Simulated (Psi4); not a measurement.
# NH3 (ammonia), step by step, part 2 of 3

Psi4 1.11.

### 4 The doublet cation: a geometry optimisation at UPBE0/def2-SVPD (density fitting) (run 3)

calc.dat reads:

```
memory 1600 mb

molecule geom {
  1 2
  N
  H 1 1.016067
  H 1 1.016067 2 107.10906
  H 1 1.016068 3 107.10881 2 114.63298
  units angstrom
  symmetry c1
}

set basis def2-SVPD
set reference uks
set geom_maxiter 50

energy_value = opt("pbe0")
```

Started as:

```console
$ psi4 calc.dat calc.out -n 1
```

calc.out:

```text
Psi4 1.11 release

gradient() will perform analytic gradient computation.

   => Loading Basis Set <=

    Name: DEF2-SVPD
    Role: ORBITAL
    Keyword: BASIS

         ---------------------------------------------------------
                                   SCF
                              UKS Reference
                        1 Threads,   1525 MiB Core
         ---------------------------------------------------------

  ==> Geometry <==

    Molecular point group: c1
    Full point group: C1

    Geometry (in Angstrom), charge = 1, multiplicity = 2:

       Center              X                  Y                   Z               Mass
    ------------   -----------------  -----------------  -----------------  -----------------
         N            0.052250051018    -0.033522398255    -0.024756112312    14.003074004430
         H            0.052250051018    -0.033522398255     0.991310887688     1.007825032230
         H            0.052250051018     0.937580088060    -0.323674344545     1.007825032230
         H           -0.830480612279    -0.438285746700    -0.323666447456     1.007825032230

  Running in c1 symmetry.

  Rotational constants: A =      9.92330  B =      9.92325  C =      6.25949 [cm^-1]
  Rotational constants: A = 297493.02125  B = 297491.58798  C = 187654.90635 [MHz]
  Nuclear repulsion =   11.908143122999283

  Charge       = 1
  Multiplicity = 2
  Electrons    = 9
  Nalpha       = 5
  Nbeta        = 4

  ==> Algorithm <==

  SCF Algorithm Type is DF.
  DIIS enabled.
  MOM disabled.
  Fractional occupation disabled.
  Guess Type is SAD.
  Energy threshold   = 1.00e-08
  Density threshold  = 1.00e-08
  Integral threshold = 1.00e-12

  ==> Primary Basis <==

  Basis Set: DEF2-SVPD
    Blend: DEF2-SVPD
    Number of shells: 20
    Number of basis functions: 44
    Number of Cartesian functions: 46
    Spherical Harmonics?: true
    Max angular momentum: 2

  ==> DFT Potential <==

   => LibXC <=

    Version 7.1.2

   => Composite Functional: PBE0 <=

    PBE0 Hyb-GGA Exchange-Correlation Functional

    Deriv               =              1
    GGA                 =           TRUE
    Meta                =          FALSE

    Exchange Hybrid     =           TRUE
    MP2 Hybrid          =          FALSE

   => Exchange Functionals <=

    0.7500   Perdew, Burke & Ernzerhof

   => Exact (HF) Exchange <=

    0.2500               HF

   => Correlation Functionals <=

    1.0000   Perdew, Burke & Ernzerhof

   => LibXC Density Thresholds  <==

    XC_HYB_GGA_XC_PBEH:  1.00E-15

   => Molecular Quadrature <=

    Radial Scheme          =       TREUTLER
    Pruning Scheme         =           NONE
    Nuclear Scheme         =       TREUTLER

    Blocking Scheme        =         OCTREE
    BS radius alpha        =              1
    Pruning alpha          =              1
    Radial Points          =             75
    Spherical Points       =            302
    Total Points           =          88175
    Total Blocks           =            699
    Max Points             =            255
    Max Functions          =             44
    Weights Tolerance      =       1.00E-15

   => Loading Basis Set <=

    Name: (DEF2-SVPD AUX)
    Role: JKFIT
    Keyword: DF_BASIS_SCF

  ==> Integral Setup <==

  DFHelper Memory: AOs need 0.002 GiB; user supplied 1.005 GiB.
  SCF_SUBTYPE=INCORE selected. In-core MEM_DF algorithm will be used.
  Using in-core AOs.

  ==> MemDFJK: Density-Fitted J/K Matrices <==

    J tasked:                   Yes
    K tasked:                   Yes
    wK tasked:                   No
    Memory [MiB]:              1029
    Algorithm:                 Core
    Schwarz Cutoff:           1E-12
    Mask sparsity (%):       0.0000
    Fitting Condition:        1E-10

   => Auxiliary Basis Set <=

  Basis Set: (DEF2-SVPD AUX)
    Blend: DEF2-UNIVERSAL-JKFIT
    Number of shells: 43
    Number of basis functions: 131
    Number of Cartesian functions: 153
    Spherical Harmonics?: true
    Max angular momentum: 4

  Cached 100.0% of DFT collocation blocks in 0.113 [GiB].

  Minimum eigenvalue in the overlap matrix is 1.3412720841E-03.
  Reciprocal condition number of the overlap matrix is 2.1372762521E-04.
    Using symmetric orthogonalization.

  ==> Pre-Iterations <==

  SCF Guess: Superposition of Atomic Densities via on-the-fly atomic UHF (no occupation information).

   -------------------------
    Irrep   Nso     Nmo
   -------------------------
     A         44      44
   -------------------------
    Total      44      44
   -------------------------

  ==> Iterations <==

                           Total Energy        Delta E     RMS |[F,P]|

   @DF-UKS iter SAD:   -56.07949969468766   -5.60795e+01   0.00000e+00
   @DF-UKS iter   1:   -56.03649478258305    4.30049e-02   4.92522e-03 ADIIS/DIIS
   @DF-UKS iter   2:   -56.04396785206138   -7.47307e-03   3.90471e-03 ADIIS/DIIS
   @DF-UKS iter   3:   -56.05651717404097   -1.25493e-02   5.19788e-04 ADIIS/DIIS
   @DF-UKS iter   4:   -56.05678177548261   -2.64601e-04   8.34338e-05 DIIS
   @DF-UKS iter   5:   -56.05679207308279   -1.02976e-05   2.48485e-05 DIIS
   @DF-UKS iter   6:   -56.05679373449376   -1.66141e-06   4.61252e-06 DIIS
   @DF-UKS iter   7:   -56.05679378404626   -4.95525e-08   3.36218e-07 DIIS
   @DF-UKS iter   8:   -56.05679378426680   -2.20545e-10   4.72469e-08 DIIS
   @DF-UKS iter   9:   -56.05679378427165   -4.85301e-12   6.08127e-09 DIIS
  Energy and wave function converged.

  ==> Post-Iterations <==

[... 6 lines left out ...]
   @S^2 Expected:                7.500000000E-01
[... 41 lines left out ...]
  @DF-UKS Final Energy:   -56.05679378427165
[... 7 lines left out ...]
    Empirical Dispersion Energy =           0.0000000000000000
[... 27 lines left out ...]
 Dipole Z            :         -0.1351169            0.3225334            0.1874165
[... 127 lines left out ...]
	  Convergence Criteria     1.00e-06 *    3.00e-04 *             o    1.20e-03 *             o~
[... 121 lines left out ...]
   @DF-UKS iter   2:   -56.06909447960492   -5.74716e-04   6.45256e-04 ADIIS/DIIS
[... 4 lines left out ...]
   @DF-UKS iter   7:   -56.06952765818227   -5.86400e-09   2.32629e-07 DIIS
[... 12 lines left out ...]
   @S^2 Expected:                7.500000000E-01
[... 11 lines left out ...]
  @DF-UKS Final Energy:   -56.06952765825598
[... 7 lines left out ...]
    Empirical Dispersion Energy =           0.0000000000000000
[... 27 lines left out ...]
 Dipole Z            :         -0.0799494            0.1995123            0.1195628
[... 96 lines left out ...]
	  Convergence Criteria     1.00e-06 *    3.00e-04 *             o    1.20e-03 *             o
[... 101 lines left out ...]
   @DF-UKS iter   2:   -56.07812409050327   -9.32362e-04   3.38972e-04 ADIIS/DIIS
[... 4 lines left out ...]
   @DF-UKS iter   7:   -56.07836695025177   -4.98721e-09   1.92405e-07 DIIS
[... 12 lines left out ...]
   @S^2 Expected:                7.500000000E-01
[... 11 lines left out ...]
  @DF-UKS Final Energy:   -56.07836695032169
[... 7 lines left out ...]
    Empirical Dispersion Energy =           0.0000000000000000
[... 27 lines left out ...]
 Dipole Z            :         -0.0324014            0.0831369            0.0507354
[... 96 lines left out ...]
	  Convergence Criteria     1.00e-06 *    3.00e-04 *             o    1.20e-03 *             o
[... 90 lines left out ...]
   @DF-UKS iter   2:   -56.08225954260107   -8.42341e-04   2.47096e-04 ADIIS/DIIS
[... 4 lines left out ...]
   @DF-UKS iter   7:   -56.08243768434679   -3.45990e-09   1.34141e-07 DIIS
[... 12 lines left out ...]
   @S^2 Expected:                7.500000000E-01
[... 11 lines left out ...]
  @DF-UKS Final Energy:   -56.08243768438976
[... 7 lines left out ...]
    Empirical Dispersion Energy =           0.0000000000000000
[... 27 lines left out ...]
 Dipole Z            :         -0.0084541            0.0219496            0.0134955
[... 96 lines left out ...]
	  Convergence Criteria     1.00e-06 *    3.00e-04 *             o    1.20e-03 *             o
[... 90 lines left out ...]
   @DF-UKS iter   2:   -56.08355777567371   -5.01405e-04   1.98331e-04 ADIIS/DIIS
[... 4 lines left out ...]
   @DF-UKS iter   7:   -56.08366458311791   -1.88536e-09   8.86599e-08 DIIS
[... 12 lines left out ...]
   @S^2 Expected:                7.500000000E-01
[... 11 lines left out ...]
  @DF-UKS Final Energy:   -56.08366458313561
[... 7 lines left out ...]
    Empirical Dispersion Energy =           0.0000000000000000
[... 27 lines left out ...]
 Dipole Z            :         -0.0007744            0.0020197            0.0012453
[... 96 lines left out ...]
	  Convergence Criteria     1.00e-06 *    3.00e-04 *             o    1.20e-03 *             o
[... 90 lines left out ...]
   @DF-UKS iter   2:   -56.08377142861448   -6.58883e-05   6.87959e-05 DIIS
[... 4 lines left out ...]
   @DF-UKS iter   7:   -56.08378509619440   -2.52768e-10   2.59537e-08 DIIS
[... 12 lines left out ...]
   @S^2 Observed:                7.541797930E-01
[... 14 lines left out ...]
    Nuclear Repulsion Energy =             11.6964078311821389
[... 4 lines left out ...]
    VV10 Nonlocal Energy =                  0.0000000000000000
[... 68 lines left out ...]
    Weights Tolerance      =       1.00E-15
[... 121 lines left out ...]
    Weights Tolerance      =       1.00E-15
[... 24 lines left out ...]
   @DF-UKS iter   3:   -56.08378979172059   -4.81886e-07   8.91463e-06 DIIS
[... 4 lines left out ...]
  Energy and wave function converged.
[... 12 lines left out ...]
   @S   Observed:                5.000000000E-01
[... 17 lines left out ...]
    Beta Occupied:

       1A    -14.812135     2A     -1.213641     3A     -0.870361
       4A     -0.870360

    Beta Virtual:

       5A     -0.469993     6A     -0.212942     7A     -0.134666
       8A     -0.134666     9A     -0.066203    10A     -0.066203
      11A     -0.027052    12A     -0.021101    13A      0.007608
[... 9 lines of this table left out ...]
      41A      2.315768    42A      2.889637    43A      3.060080
      44A      3.060081

    Final Occupation by Irrep:
              A
    DOCC [     4 ]
    SOCC [     1 ]
    NA   [     5 ]
    NB   [     4 ]

  @DF-UKS Final Energy:   -56.08378997464442

   => Energetics <=

    Nuclear Repulsion Energy =             11.6908283777298578
    One-Electron Energy =                 -95.0314357097663276
    Two-Electron Energy =                  33.0339210251006037
    DFT Exchange-Correlation Energy =      -5.7771036677085510
    Empirical Dispersion Energy =           0.0000000000000000
    VV10 Nonlocal Energy =                  0.0000000000000000
    Total Energy =                        -56.0837899746444180

  UHF NO Occupations:
  HONO-2 :    3  A 1.9996700
  HONO-1 :    4  A 1.9985662
  HONO-0 :    5  A 1.0000000
  LUNO+0 :    6  A 0.0014338
  LUNO+1 :    7  A 0.0003300
  LUNO+2 :    8  A 0.0003300
  LUNO+3 :    9  A 0.0000003

Computation Completed

Properties will be evaluated at   0.000000,   0.000000,   0.000000 [a0]

Properties computed using the SCF density matrix

 Multipole Moments:

 ------------------------------------------------------------------------------------
     Multipole            Electronic (a.u.)      Nuclear  (a.u.)        Total (a.u.)
 ------------------------------------------------------------------------------------

 L = 1.  Multiply by 2.5417464519 to convert [e a0] to [Debye]
 Dipole X            :          0.0002694           -0.0007035           -0.0004340
 Dipole Y            :         -0.0000005            0.0000013            0.0000008
 Dipole Z            :         -0.0000009            0.0000020            0.0000010
 Magnitude           :                                                    0.0004340

 ------------------------------------------------------------------------------------

	total time  =          2 seconds =       0.03 minutes

         ------------------------------------------------------------
                                   SCF GRAD
         ------------------------------------------------------------

  ==> Geometry <==

    Molecular point group: c1
    Full point group: C1

    Geometry (in Angstrom), charge = 1, multiplicity = 2:

       Center              X                  Y                   Z               Mass
    ------------   -----------------  -----------------  -----------------  -----------------
         N            0.000053995000    -0.000000096905    -0.000000151140    14.003074004430
         H            0.000053995000    -0.000000096905     1.028950718773     1.007825032230
         H            0.000053995000     0.891098114158    -0.514473230954     1.007825032230
         H           -0.000858215442    -0.891096670822    -0.514475387833     1.007825032230

  Nuclear repulsion =   11.690828377729858

   => Molecular Quadrature <=

    Radial Scheme          =       TREUTLER
    Pruning Scheme         =           NONE
    Nuclear Scheme         =       TREUTLER

    Blocking Scheme        =         OCTREE
    BS radius alpha        =              1
    Pruning alpha          =              1
    Radial Points          =             75
    Spherical Points       =            302
    Total Points           =          88174
    Total Blocks           =            698
    Max Points             =            256
    Max Functions          =             44
    Weights Tolerance      =       1.00E-15

  -Total Gradient:
     Atom            X                  Y                   Z
    ------   -----------------  -----------------  -----------------
       1        0.000043646858    -0.000001048189     0.000000215124
       2       -0.000014583730     0.000000058389    -0.000118489524
       3       -0.000014580589    -0.000102877558     0.000059714227
       4       -0.000014471308     0.000102913299     0.000059531182

	total time  =          1 seconds =       0.02 minutes

    			-----------------------------------------

    			 OPTKING 3.0: for geometry optimizations

    			        with contributions from

    			-----------------------------------------

	                            ===> Fragment 1 <==

	 Z (Atomic Numbers)          Masses                          Geom
	       7.000000            14.003074          0.00010204 -0.00000018 -0.00000029
	       1.000000             1.007825          0.00010204 -0.00000018  1.94443506
	       1.000000             1.007825          0.00010204  1.68393139 -0.97221351
	       1.000000             1.007825         -0.00162179 -1.68392866 -0.97221758

	 - Coordinate -           - BOHR/RAD -       - ANG/DEG -
	 R(1,2)           =         1.944435           1.028951
	 R(1,3)           =         1.944434           1.028950
	 R(1,4)           =         1.944434           1.028950
[... 5 lines of this table left out ...]
	 O(4,1,2,3)       =         0.000887           0.050795

	        --- Internal Coordinate Step in ANG or DEG, aJ/ANG or AJ/DEG ---
	-------------------------------------------------------------------------------
	           Coordinate      Previous         Force          Change          New
	           ----------      --------        ------          ------        ------
	               R(1,2)       1.02895        0.00098        0.00013       1.02908
	               R(1,3)       1.02895        0.00098        0.00013       1.02908
	               R(1,4)       1.02895        0.00098        0.00013       1.02908
[... 5 lines of this table left out ...]
	           O(4,1,2,3)       0.05080       -0.00000       -0.04646       0.00433
	-------------------------------------------------------------------------------

	                                 ==> Convergence Check <==

	Measures of convergence in internal coordinates in au.

	Criteria marked as inactive (o), active & met (*), and active & unmet ( ).

	----------------------------------------------------------------------------------------------
	   Step    Total Energy     Delta E     Max Force     RMS Force      Max Disp      RMS Disp
	----------------------------------------------------------------------------------------------
	  Convergence Criteria     1.00e-06 *    3.00e-04 *             o    1.20e-03 *             o
	----------------------------------------------------------------------------------------------
	     7     -56.08378997   -4.88e-06      1.19e-04 *    6.88e-05 o    8.11e-04 *    4.88e-04 o  ~
	----------------------------------------------------------------------------------------------

Next Geometry in Ang
	Fragment 1 (Ang)

	    N  -0.0001546079   0.0000007510  -0.0000001461
	    H   0.0001235662  -0.0000011321   1.0290770808
	    H   0.0001235669   0.8912078435  -0.5145370661
	    H  -0.0007887556  -0.8912062128  -0.5145379198

    Final optimized geometry and variables:
    Molecular point group: c1
    Full point group: C1

    Geometry (in Angstrom), charge = 1, multiplicity = 2:

    N
    H             1    1.028951
    H             1    1.028950      2  119.999869
    H             1    1.028950      3  120.000099      2  179.941347

    Psi4 run time: 0:00:26.83

[set-up sections that repeat, and orbital energies of the middle runs, are left out above]
```

Standard output:

```text
Optimizer: Optimization complete!
```

It took 29 s on 1 thread of Intel Xeon Platinum 8259CL at 2.50GHz (Skylake/Cascade Lake), shared host; peak memory 0.34 GiB.

Step by step:

```csv
step,energy from the first frame kept (eV),largest force (eV/Å)
0,0.0000,3.1523
1,-0.3465,2.8333
2,-0.5870,1.6613
3,-0.6978,0.7568
4,-0.7312,0.2190
5,-0.7345,0.0395
6,-0.7346,0.0062
```

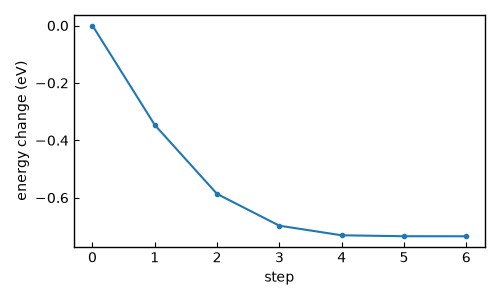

Energy along the run.

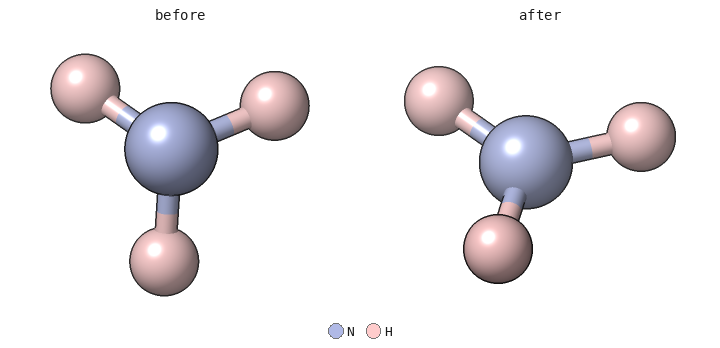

Before and after, at one scale.

After the run. Bond lengths: N1–H2 1.029 Å, N1–H3 1.029 Å, N1–H4 1.029 Å. Angles: H2–N1–H3 120.0°, H2–N1–H4 120.0°, H3–N1–H4 120.0°.

### 5 The doublet anion: the energy at UPBE0/def2-SVPD (density fitting) (run 4)

h3n.inp reads:

```
memory 1600 mb

molecule system {
  -1 2
  N     -0.069935     0.249563     0.110971
  H      0.492334    -0.303074     0.751938
  H     -0.890775    -0.303195    -0.119404
  H      0.468704     0.355492    -0.744038
  symmetry c1
}

set {
  basis     def2-SVPD
  reference uks
}

energy('pbe0')
```

Started as:

```console
$ psi4 -n 1 h3n.inp h3n.out
```

h3n.out, cut to the lines that bear on the results:

```text
[...]
  Running in c1 symmetry.
[...]
  Nuclear repulsion =   11.908143186219986
[...]
  Multiplicity = 2
[...]
  Nalpha       = 6
  Nbeta        = 5
[...]
    Number of basis functions: 44
[...]
   @DF-UKS iter   1:   -56.08359738393027   -4.09697e-03   1.70123e-02 DIIS/ADIIS
[...]
   @DF-UKS iter   8:   -56.36197163852084   -4.18054e-08   5.38017e-07 DIIS
[...]
   @S^2 Observed:                7.510571271E-01
[...]
  @DF-UKS Final Energy:   -56.36197163852084
   => Energetics <=
    Nuclear Repulsion Energy =             11.9081431862199860
    One-Electron Energy =                -101.7132810002786130
    Two-Electron Energy =                  39.5882084225600863
    DFT Exchange-Correlation Energy =      -6.1450422470223049
    Empirical Dispersion Energy =           0.0000000000000000
    VV10 Nonlocal Energy =                  0.0000000000000000
    Total Energy =                        -56.3619716385208420
[...]
```

It took 4.8 s on 1 thread of Intel Xeon Platinum 8259CL at 2.50GHz (Skylake/Cascade Lake), shared host; peak memory 0.31 GiB.

(Part 2 of 3 ends here.)
